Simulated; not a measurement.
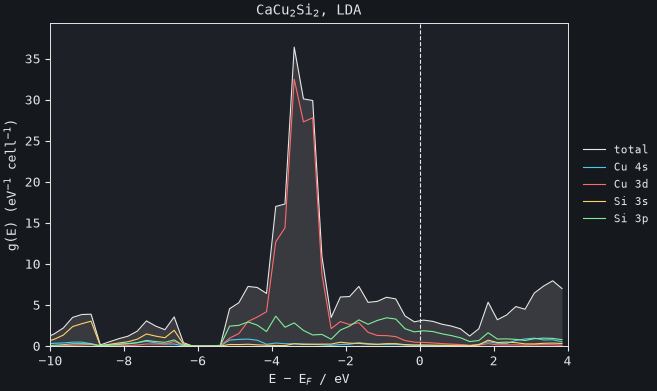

Density of states. Energies are counted from the Fermi level. The partial curves are projected on Löwdin-orthogonalised atomic shells; they sum to less than the total at higher energies, where shells without a projector contribute.

System: CaCu2Si2, space group P1 (No. 1), 10 atoms in the cell, a distorted cell.

Computed with an electronic-structure code: DFT with LDA, PAW plane waves, no spin polarisation, 4×5×3 k mesh, 420 eV cutoff.

### Metal or insulator, and how many states lie at the Fermi level?

It is a metal. The density of states at the Fermi level is about 3.1 per eV and cell (mean within 0.25 eV), or 0.31 per atom.

### Where is the centre of the Cu 3d band?

Over the range shown, the centre of the Cu 3d weight lies 3.1 eV below the Fermi level, and the shell is essentially full.

The atoms aren't at rest in this cell (largest force 2.5 eV/Å), so the relaxed material can differ. The cell is at −9 GPa in this functional.

Timing: the run behind this (10 atoms in its input) took 63 s of wall time on 2 threads (processor not recorded). The program was a development build.
